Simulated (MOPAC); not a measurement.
# PM3 run of CdHClO (SMILES [OH][Cd][Cl])

Aim: the adiabatic ionisation energy of CdHClO at PM3, from 2 runs. 

Program for the calculation: MOPAC 23.2.5.

9 further runs of the same task are left out: 9 set aside as unsound or not needed.

**1. The structure to begin with**

The species is CdHClO (4 atoms), meant as a singlet with charge 0. As SMILES, `[OH][Cd][Cl]`. All atoms were displaced at random from a relaxed shape. The run starts from this shape.

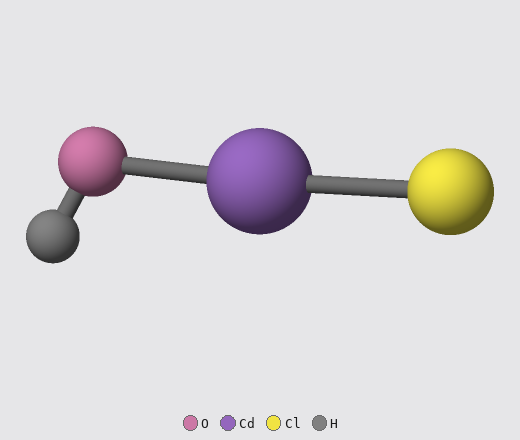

Viewed from a chosen angle; oxygen pink, cadmium purple, chlorine yellow, hydrogen grey.

**2. A structure relaxation at PM3**

The input, input.mop:

```
PRECISE CYCLES=300 BONDS GNORM=0.01 DISP PM3 AUX(PRECISION=9) THREADS=1
CdClHO
[OH][Cd][Cl]
O     -0.970404     0.777762    -0.806380
Cd     0.511982    -0.123192     0.168835
Cl     2.284766    -1.065647     1.223217
H     -1.810088     0.380718    -0.604493
```

The run is started by

```
$ mopac input.mop
```

input.out:

```text
MOPAC v23.2.5
PM3 CALCULATION RESULTS
[...]
 *  GNORM      - EXIT WHEN GRADIENT NORM DROPS BELOW 0.010
[...]
           Empirical Formula: H O Cd Cl  =     4 atoms
      MOLECULAR POINT GROUP   :   Cs
[...]
 CYCLE:     1 TIME:   0.000 TIME LEFT:  2.00D  GRAD.:    24.869 HEAT: -33.48293
[...]
 CYCLE:    22 TIME:   0.000 TIME LEFT:  2.00D  GRAD.:     0.002 HEAT: -33.89749
[...]
     SCF FIELD WAS ACHIEVED
[...]
                              SUM =        -33.89749 KCAL/MOL = FINAL HEAT OF FORMATION
          TOTAL ENERGY            =       -648.78851 EV
          ELECTRONIC ENERGY       =      -1051.40221 EV
          CORE-CORE REPULSION     =        402.61370 EV
          COSMO AREA              =         95.98 SQUARE ANGSTROMS
          COSMO VOLUME            =         74.00 CUBIC ANGSTROMS
          GRADIENT NORM           =          0.00184          =       0.00092 PER ATOM
          IONIZATION POTENTIAL    =         10.792468 EV
          HOMO LUMO ENERGIES (EV) =        -10.792 -0.268
          NO. OF FILLED LEVELS    =          8
          MOLECULAR WEIGHT        =        164.8703         POINT GROUP:  Cs
[...]
                             CARTESIAN COORDINATES
   1    O       -0.999806179     0.740397024    -0.782284255
   2   Cd        0.554205626    -0.094379077     0.149947804
   3   Cl        2.228344085    -1.081446958     1.229197041
   4    H       -1.804224870     0.319010213    -0.536500006
           Empirical Formula: H O Cd Cl  =     4 atoms
      MOLECULAR POINT GROUP   :   Cs
[...]
              NET ATOMIC CHARGES AND DIPOLE CONTRIBUTIONS
  ATOM NO.   TYPE          CHARGE      No. of ELECS.   s-Pop       p-Pop
    1          O          -0.809280        6.8093     1.83343     4.97585
    2         Cd           1.338126        0.6619     0.58077     0.08111
    3         Cl          -0.693826        7.6938     1.97423     5.71959
    4          H           0.164979        0.8350     0.83502
 DIPOLE           X         Y         Z       TOTAL
 POINT-CHG.    -1.407     0.372    -0.517     1.545
 HYBRID        -0.407    -0.287     0.187     0.533
 SUM           -1.815     0.085    -0.330     1.847
[...]
 * JOB ENDED NORMALLY *
[...]
```

Run time: 0.06 s. Hardware: 1 thread of Intel Xeon 6975P-C (Granite Rapids), shared host.

Steps, from the record of the run:

```
step  energy from the first frame kept (eV)  largest force (eV/Å)
   0                                 0.0000                0.5846
   1                                -0.0025                1.0497
   2                                -0.0108                0.2528
   3                                -0.0130                0.1682
   4                                -0.0140                0.0723
   5                                -0.0145                0.0532
   6                                -0.0149                0.0556
   7                                -0.0157                0.0843
   8                                -0.0167                0.0862
   9                                -0.0173                0.0581
  10                                -0.0175                0.0372
  11                                -0.0177                0.0450
  12                                -0.0178                0.0383
  13                                -0.0179                0.0173
  14                                -0.0180                0.0081
  15                                -0.0180                0.0051
  16                                -0.0180                0.0039
  17                                -0.0180                0.0031
  18                                -0.0180                0.0023
  19                                -0.0180                0.0011
  20                                -0.0180                0.0007
  21                                -0.0180                0.0001
```

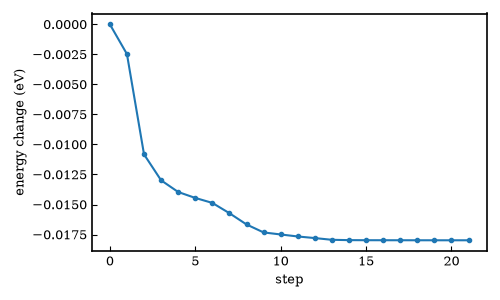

Energy along the run.

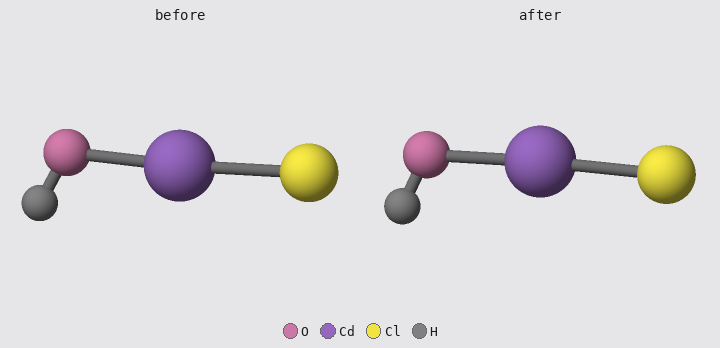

Before and after, at one scale.

After the run. Bond lengths: O1–Cd2 1.995 Å, Cd2–Cl3 2.223 Å, O1–H4 0.941 Å. Angles: O1–Cd2–Cl3 177.7°, Cd2–O1–H4 110.9°.

**3. The doublet cation: a structure relaxation at PM3**

The input, mol.mop:

```
PM3 DOUBLET CHARGE=1 DISP GNORM=0.05 UHF CYCLES=300 AUX(PRECISION=6) T=10M THREADS=1
CdClHO

O     -0.999806 1     0.740397 1    -0.782284 1
Cd     0.554206 1    -0.094379 1     0.149948 1
Cl     2.228344 1    -1.081447 1     1.229197 1
H     -1.804225 1     0.319010 1    -0.536500 1
```

The run is started by

```
$ mopac mol.mop
```

mol.out:

```text
MOPAC v23.2.5
PM3 CALCULATION RESULTS
[...]
 *  GNORM      - EXIT WHEN GRADIENT NORM DROPS BELOW 0.050
[...]
           Empirical Formula: H O Cd Cl  =     4 atoms
      MOLECULAR POINT GROUP   :   Cs
[...]
 CYCLE:     1 TIME:   0.004 TIME LEFT: 10.00M  GRAD.:    67.411 HEAT:  216.1101
[...]
 CYCLE:    27 TIME:   0.000 TIME LEFT: 10.00M  GRAD.:     0.036 HEAT:  210.1883
[...]
     SCF FIELD WAS ACHIEVED
[...]
                              SUM =        210.18828 KCAL/MOL = FINAL HEAT OF FORMATION
          TOTAL ENERGY            =       -638.20395 EV
          ELECTRONIC ENERGY       =      -1020.83006 EV
          CORE-CORE REPULSION     =        382.62611 EV
          COSMO AREA              =         99.39 SQUARE ANGSTROMS
          COSMO VOLUME            =         76.76 CUBIC ANGSTROMS
          GRADIENT NORM           =          0.03588          =       0.01794 PER ATOM
          IONIZATION POTENTIAL    =         15.366388 EV
          ALPHA SOMO LUMO (EV)    =        -15.366 -6.083
          BETA  SOMO LUMO (EV)    =        -15.380 -9.925
          NO. OF ALPHA ELECTRONS  =          8
          NO. OF BETA  ELECTRONS  =          7
          MOLECULAR WEIGHT        =        164.8703         POINT GROUP:  Cs
[...]
                             CARTESIAN COORDINATES
   1    O       -1.001889870     0.841279988    -0.876856636
   2   Cd        0.438222477    -0.123941107     0.164827330
   3   Cl        2.443597722    -1.122520247     1.291282732
   4    H       -1.847692244     0.472867185    -0.685060363
           Empirical Formula: H O Cd Cl  =     4 atoms
      MOLECULAR POINT GROUP   :   Cs
[...]
              NET ATOMIC CHARGES AND DIPOLE CONTRIBUTIONS
  ATOM NO.   TYPE          CHARGE      No. of ELECS.   s-Pop       p-Pop
    1          O          -0.636258        6.6363     1.83929     4.79696
    2         Cd           1.272260        0.7277     0.66864     0.05910
    3         Cl           0.170699        6.8293     1.98557     4.84373
    4          H           0.193298        0.8067     0.80670
 DIPOLE           X         Y         Z       TOTAL
 POINT-CHG.     2.590    -2.650     2.665     4.565
 HYBRID        -0.150    -0.531     0.440     0.706
 SUM            2.440    -3.181     3.105     5.071
[...]
                    (S**2)  =    0.750697
[...]
 * JOB ENDED NORMALLY *
[...]
```

It took 0.08 s on 1 thread of Intel Xeon 6975P-C (Granite Rapids), shared host.

Step by step:

```
step  energy from the first frame kept (eV)  largest force (eV/Å)
   0                                 0.0000                2.1533
   2                                -0.1891                1.7494
   4                                -0.2467                0.2269
   6                                -0.2515                0.1496
   8                                -0.2537                0.0475
  10                                -0.2539                0.0273
  12                                -0.2547                0.0334
  14                                -0.2562                0.1168
  16                                -0.2566                0.0075
  18                                -0.2567                0.0331
  20                                -0.2568                0.0047
  22                                -0.2568                0.0042
  24                                -0.2568                0.0039
  26                                -0.2568                0.0010
```

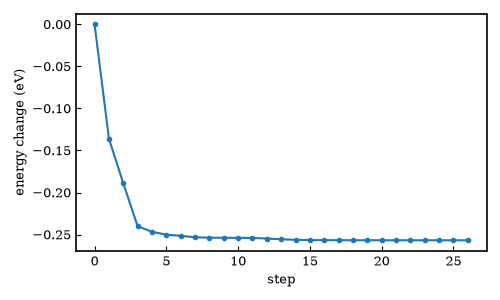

Energy along the run.

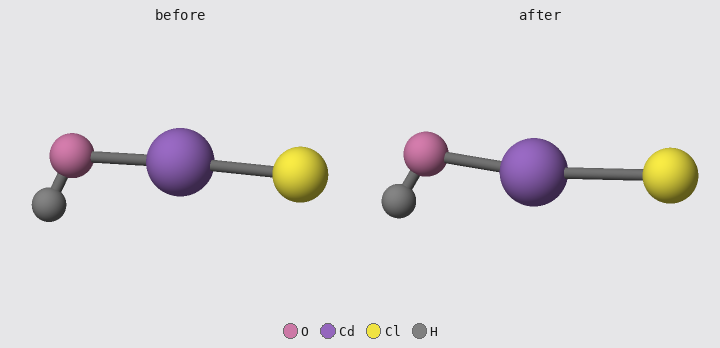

Before and after, at one scale.

After the run. Bond lengths: O1–Cd2 2.023 Å, Cd2–Cl3 2.508 Å, O1–H4 0.942 Å. Angles: O1–Cd2–Cl3 172.3°, Cd2–O1–H4 110.3°.

**4. Outcome**

At PM3:

| quantity | value |
| --- | --- |
| run 1, PM3: total energy at the end | -23.84254 Eh |
| run 1, PM3: dipole moment | 1.85 D |
| run 1, PM3: HOMO energy | -10.79 eV |
| run 1, PM3: LUMO energy | -0.27 eV |
| run 1, PM3: HOMO–LUMO gap | 10.52 eV |
| run 1, PM3: heat of formation | -33.9 kcal/mol |
| doublet cation: total energy at the end | -23.45356 Eh |
| doublet cation: HOMO energy (over α and β) | -15.37 eV |
| doublet cation: LUMO energy (over α and β) | -9.93 eV |
| doublet cation: heat of formation | 210.2 kcal/mol |
| doublet cation: ⟨S²⟩ | 0.751 |
| adiabatic ionisation energy (to the doublet cation, no zero-point term) | 10.585 eV |

**Reading.** The adiabatic ionisation energy (to the doublet cation, no zero-point term) is 10.58 eV (1021 kJ/mol). The optimisation (run 1, PM3) took 21 steps and changed the energy by -0.018 eV. The optimisation (doublet cation) took 26 steps and changed the energy by -0.257 eV.
